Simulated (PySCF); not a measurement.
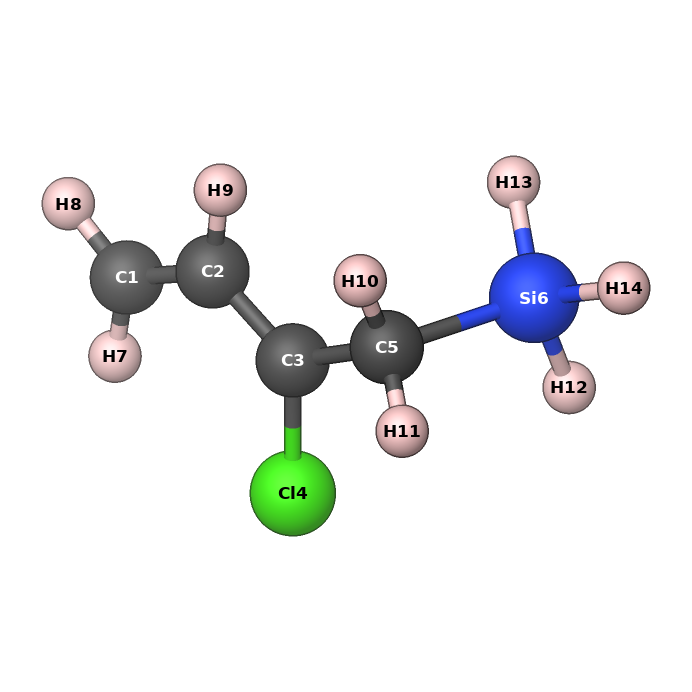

Charge 0, doublet. The geometry was computed by an optimisation with GFN2-xTB. No frequency run is at hand to confirm it as a minimum. Method: UKS B3LYP, pcH-1 on C Cl H Si, non-relativistic (PySCF 2.14.0). Fermi-contact and spin-dipolar terms alone, no spin-orbit part.

> Which nucleus has the largest dipolar (anisotropic) hyperfine coupling?

13C at C3: principal values −54.3, −53.1, 107.4 MHz.

List the isotropic and dipolar parts for the nuclei with the largest dipolar parts, one of each equivalent set.

```json
{"atom": "C3", "isotope": "13C", "a_iso (MHz)": "69.4", "dipolar part (MHz)": "−54.3, −53.1, 107.4"}
{"atom": "C1", "isotope": "13C", "a_iso (MHz)": "48.4", "dipolar part (MHz)": "−46.2, −44.5, 90.7"}
{"atom": "C2", "isotope": "13C", "a_iso (MHz)": "−45.8", "dipolar part (MHz)": "−26.9, 10.4, 16.5"}
{"atom": "Cl4", "isotope": "35Cl", "a_iso (MHz)": "2.4", "dipolar part (MHz)": "−16.2, −8.7, 24.9"}
{"atom": "H8", "isotope": "1H", "a_iso (MHz)": "−37.9", "dipolar part (MHz)": "−22.6, −0.2, 22.9"}
{"atom": "H7", "isotope": "1H", "a_iso (MHz)": "−36.8", "dipolar part (MHz)": "−19.2, −1.3, 20.5"}
{"atom": "Si6", "isotope": "29Si", "a_iso (MHz)": "−75.0", "dipolar part (MHz)": "−14.3, 6.8, 7.5"}
{"atom": "H9", "isotope": "1H", "a_iso (MHz)": "10.3", "dipolar part (MHz)": "−5.1, −1.5, 6.6"}
```

The geometry is semi-empirical. Around Si such bond lengths and angles can be off by a tenth of an ångström or more and by several degrees, and values that hang on the shape move with them.

Timing: the PySCF run behind this (14 atoms in its input) needed 68 s of wall time on one thread of Arm Neoverse V2, with a peak memory of 0.88 GiB. The host was shared with other jobs.
